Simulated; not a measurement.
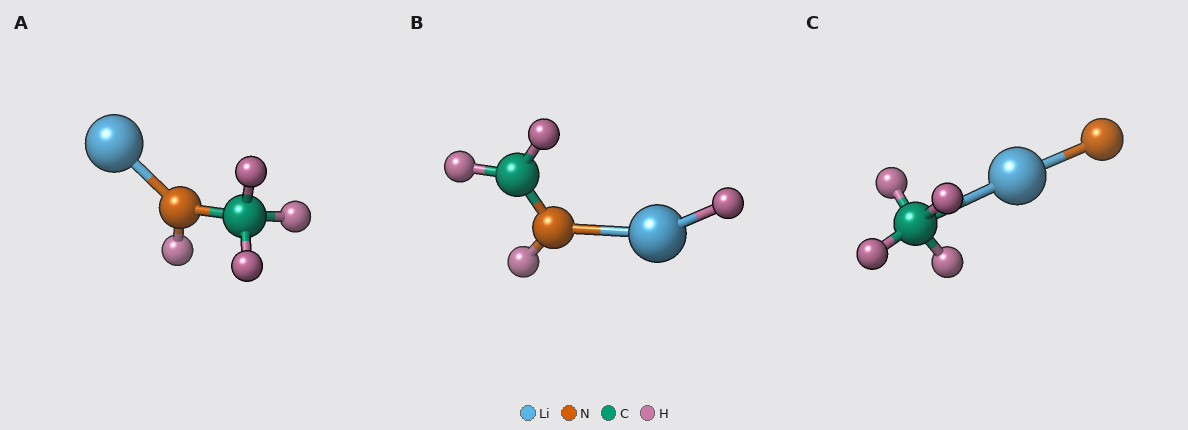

3 stationary structures of one formula. Geometries: PBE-D4/def2-SVP. Electronic energies: PBE-D4/def2-SVP, without zero-point energy. No frequency run is at hand to confirm each as a minimum. Each is one conformer, not always the lowest.

Rank them by energy, lowest first.

A is lowest (Cs); B lies 83.4 kJ/mol above it (Cs), C lies 546.0 kJ/mol above it.

Cost: 3 timed runs behind this (inputs of 7 atoms) needed 8.5 to 35 s of wall time each, on 2 threads of AMD EPYC 7B13. The hosts were shared with other jobs. The program was a development build.
